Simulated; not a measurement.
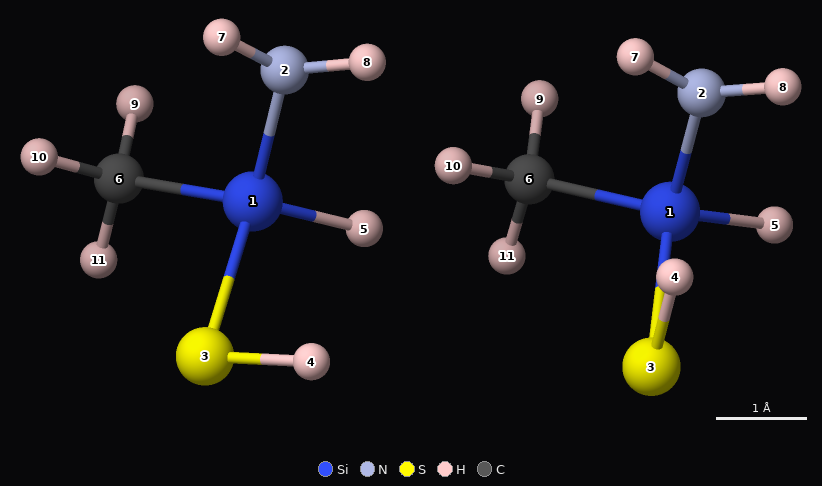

Two geometries of CH₇NSSi, drawn at one scale. One is the start of a relaxation, the other its converged end. A ball-and-stick model, seen from a free direction.

The calculation used RKS PBE-D4/def2-SVP. (no spin polarisation; force threshold 0.03 eV/Å; at most 50 steps)

### Which geometry has the lower energy?

The left one is the relaxed one. The run was meant to prepare an end point of a later path (reaction) calculation, from a guessed geometry; whether the relaxed structure still is that end point isn't judged here. The energy falls by 0.254 eV in 12 accepted moves (14 points after the start). The largest force component goes from 0.96 to 0.027 eV/Å. The line search rejected the trial steps at points 11, 13 of the run, counted from 0. The largest move after the best rigid fit is that of H4, 1.10 Å. Largest moves by element: H 1.10 Å, S 0.42 Å, N 0.29 Å, Si 0.21 Å, C 0.01 Å. Among the contacts that change: Si1–N2 1.787 → 1.744 Å, Si1–S3 2.178 → 2.186 Å. Bond angles that change, for instance: Si1–S3–H4 77.1° → 94.8°, N2–Si1–S3 103.8° → 116.8°, S3–Si1–C6 112.0° → 103.6°. Among other motions, groups turn about Si1–S3 by about 60°.

The PBE-D4/def2-SVP relaxation behind this (11 atoms in its input) needed 32 s (wall time) on 2 threads of Arm Neoverse V1, with a peak memory of 0.14 GiB. Launch command: `dft run input.yaml --threads 2 --pin off --max-ram 3072MiB --backend cpu --events-out ev --progress --plain --runs-dir out`. The host was shared with other jobs. The program was a development build.
